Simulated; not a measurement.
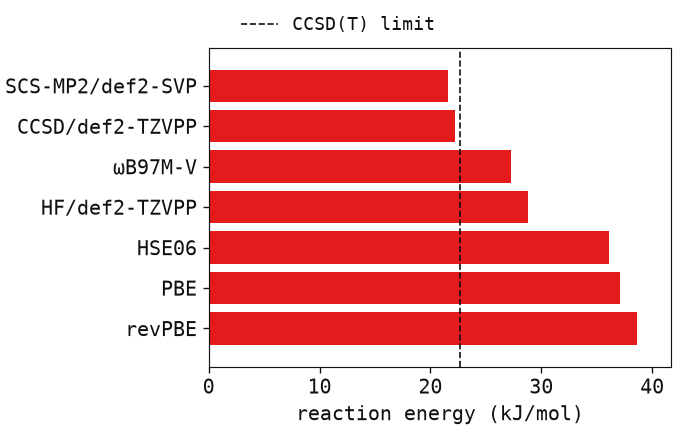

Electronic reaction energy of ZnAlNH₃F ([NH2][Zn][AlH][F]) + NH₃ (N) → ZnN₂H₄ ([NH2][Zn][NH2]) + AlH₂F ([F][AlH2]) (SMILES in brackets) at several levels (functionals in def2-TZVPP unless a basis is named), isolated molecules at PBE0-D4 triple-zeta geometries, minima by their frequencies, no zero-point or thermal terms. The line is frozen-core CCSD(T) at the basis limit (MP2 extrapolated from triple and quadruple zeta, plus CCSD(T) less MP2 in a smaller set). Choice of cores on heavy atoms: Zn/Cu 3s3p. No dispersion term is added to HSE06, PBE and revPBE. The distance of SCS-MP2/def2-SVP and CCSD/def2-TZVPP to the limit includes basis error.

Question: What do zero-point energy and temperature add?

Answer: Zero-point change −8.7 kJ/mol; at 298.15 K and 1 bar the CCSD(T) limit plus thermal terms gives an enthalpy of reaction of 10.3 and a free energy of 15.9 kJ/mol (harmonic PBE0-D4 modes, ideal gas).

Question: Which level comes closest to the line (CCSD(T) limit), and which misses most?

Answer: Closest CCSD/def2-TZVPP (22.2 kJ/mol), against 22.6 kJ/mol; farthest revPBE (38.6 kJ/mol).

Caveats: no scalar relativity up to krypton; one conformer of each flexible molecule.
